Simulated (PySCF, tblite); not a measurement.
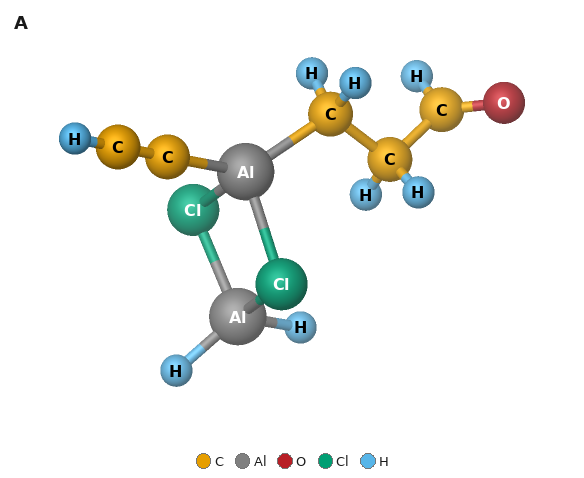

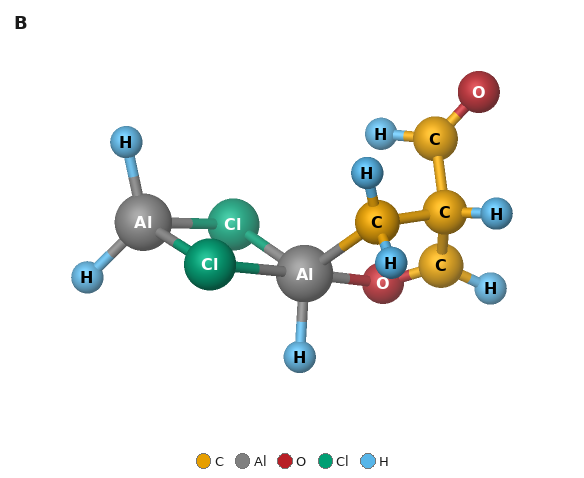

Two related species, optimised with GFN2-xTB; properties computed with PySCF 2.14.0. Both: charge 0, singlet.

Identify both.

Answer. A is C5H8Al2Cl2O, B is C4H8Al2Cl2O2.

Compare them. With PBE0/pcSseg-1: dipole moment (D), HOMO–LUMO gap (eV), HOMO energy (Kohn–Sham orbital) (eV).

```json
{"quantity": "dipole moment (D)", "A": "2.97", "B": "4.16"}
{"quantity": "HOMO–LUMO gap (eV)", "A": "6.28", "B": "4.62"}
{"quantity": "HOMO energy (Kohn–Sham orbital) (eV)", "A": "−7.33", "B": "−7.71"}
```

Each is one conformer, and GFN2-xTB frequency runs at these geometries show minima.

The geometry is semi-empirical. Around Al such bond lengths and angles can be off by a tenth of an ångström or more and by several degrees, and values that hang on the shape move with them.
